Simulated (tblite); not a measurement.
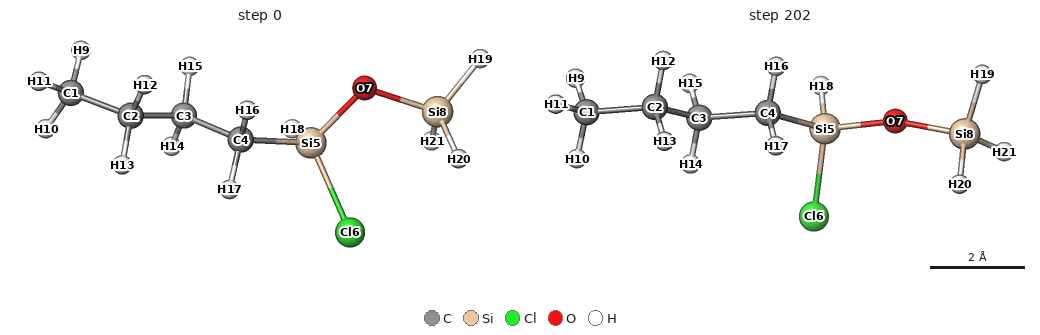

The structure of C$_{4}$H$_{13}$ClOSi$_{2}$ before (left) and after (right) a relaxation, at one scale.

Style: ball-and-stick. Shown at a tilt.

All numbers below come from GFN2-xTB geometry optimisation, gas phase (tblite 0.8.0). 

What changed between the two?

Over 202 geometry steps the energy falls by 26.0 kcal/mol. The largest move after the best rigid fit is that of Cl6, 1.90 Å. By element the largest moves are Cl 1.90 Å, H 1.32 Å, O 0.99 Å, Si 0.72 Å, C 0.68 Å. Some distances before and after: Cl6–Si8 3.192 → 4.111 Å, Si5–Si8 2.792 → 3.209 Å, Si5–O7 1.738 → 1.614 Å, O7–Si8 1.715 → 1.625 Å. Bond angles that change, for instance: Si5–O7–Si8 107.9° → 164.4°, C2–C3–C4 105.2° → 111.9°, O7–Si8–H19 110.2° → 103.9°. Groups turn about C4–Si5 by about 70°.

Run time: the GFN2-xTB geometry optimisation behind this (21 atoms in its input) took 3.6 s of wall time on one thread of AMD EPYC 7R43, with a peak memory of 0.18 GiB. The host was shared with other jobs, which can slow a run.
